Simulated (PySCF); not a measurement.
```xyz
15
charge 0, multiplicity 1
Si    2.5604    0.1869    0.7840
S     1.8550   -1.1079   -0.9024
C     0.2924   -0.7080   -0.5899
C    -0.8409   -0.7408   -1.5376
C    -2.0350   -0.1311   -1.1243
C    -2.2067    0.3204    0.1818
C    -1.0263    0.2571    0.9625
N     0.1529   -0.1748    0.6401
H     1.9912    1.5494    0.4435
H     3.9679    0.1378    0.4464
H     2.3158   -0.4418    2.0796
H    -0.7500   -0.8866   -2.5962
H    -2.8221   -0.1200   -1.8502
H    -3.0393    0.5656    0.7553
H    -0.9891    0.7011    1.9006
```

Geometry: a frame of a GFN2-xTB molecular-dynamics simulation, not a minimum.

What structure does this define?

The molecule is C₅H₇NSSi. As SMILES it reads `[SiH3]Sc1ccccn1`. Independent rings (smallest set): 1 of 6 members, 1 of them aromatic. Among its groups: Si–H bond. Coordination, clear cases only: 1 Si tetrahedral; 1 S bent; 4 C trigonal planar; 1 N bent.

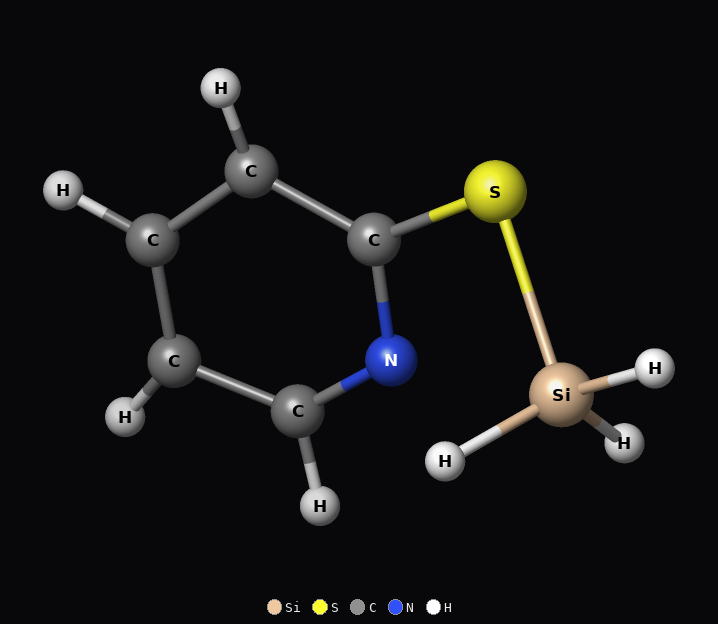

Cost: the PBE0/pcSseg-1 NMR shielding run behind this (15 atoms in its input) took 70 s on one thread (processor not recorded).
